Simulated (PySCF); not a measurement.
Frequency calculation, with input and output: HfN₂

- system: HfN₂
- method: RKS-based PBE0, Hf def2-TZVP with ECP60, N def2-TZVP; non-relativistic Hamiltonian with a scalar-relativistic core potential; density fitting (PySCF 2.14.0)

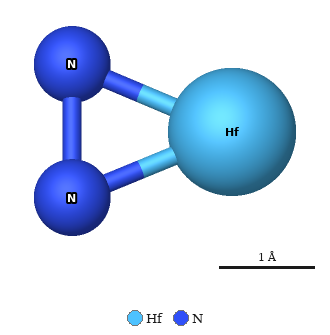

Figure 1. The structure (ball-and-stick view, seen at a tilt). Sticks mark near contacts.

### Input file
```python
from pyscf import gto, scf, dft
mol = gto.M(atom='''
Hf    -0.168180    -0.151935     0.000000
N      1.080601     0.976221     0.735391
N      1.080601     0.976221    -0.735391''',
    basis={'Hf': 'def2-TZVP', 'N': 'def2-TZVP'},
    ecp={'Hf': 'def2-TZVP'},
    charge=0, spin=0)
mf = dft.RKS(mol, xc='PBE0')
mf.grids.atom_grid = (75, 302)
aux = {'Hf': 'def2-universal-JKFIT', 'N': 'def2-universal-JKFIT'}
mf = mf.density_fit(auxbasis=aux)
mf.conv_tol = 1e-09
mf.diis_space = 10
mf.max_cycle = 60
mf.verbose = 4
mf.kernel()
```

The script is an equivalent of the set-up of the self-consistent field. The run itself was carried out by a driver, which started from the orbitals of the step before it where there was one and computed the further properties.

Command:
```bash
OMP_NUM_THREADS=2 python axn.py task.json out
```

### The program's output
```
init E= -157.253477104815
  HOMO = -0.160174229924577  LUMO = -0.108179703470569  gap/eV = 1.41484
cycle= 1 E= -157.253477104815  delta_E= 4.83e-13  |g|= 5.54e-07  |ddm|= 7.78e-07
  HOMO = -0.160174359922484  LUMO = -0.108179743421903  gap/eV = 1.41485
Extra cycle  E= -157.253477104815  delta_E= -2.84e-14  |g|= 1.08e-06  |ddm|= 9.73e-07
converged SCF energy = -157.253477104815
```

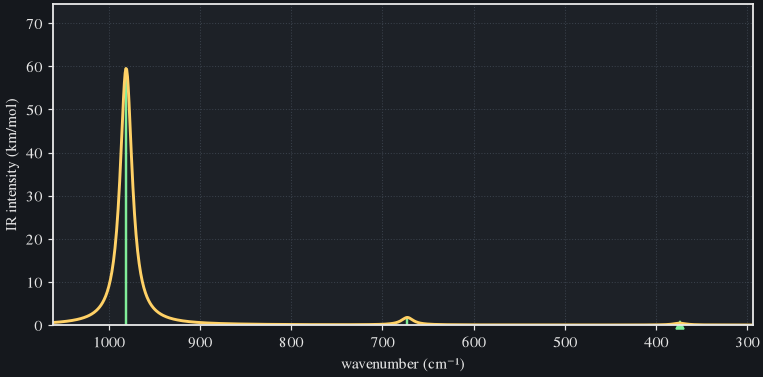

Figure 2. Harmonic infrared spectrum, unscaled: sticks (degenerate modes added up, dark ones marked on the axis) with a Lorentzian envelope of 16 cm⁻¹ full width, scaled to the tallest stick. 3 modes from 374 to 981 cm⁻¹, none imaginary. The strongest line is at 981 cm⁻¹ (60 km/mol). All modes, in cm⁻¹ (km/mol): 374 (0.4), 673 (1.7), 981 (60).

### Summary

```csv
quantity,value
outcome,converged
total energy,−157.253477 hartree
HOMO,−4.36 eV
LUMO,−2.94 eV
zero-point energy,0.004619 hartree
dipole moment,8.53 D
"wavenumbers, lowest and highest",374 and 981 cm⁻¹
hardware,"2 threads of Arm Neoverse V2, 24 GiB of memory available, shared host"
wall time,20 s (CPU time 37 s)
peak memory,0.92 GiB
```
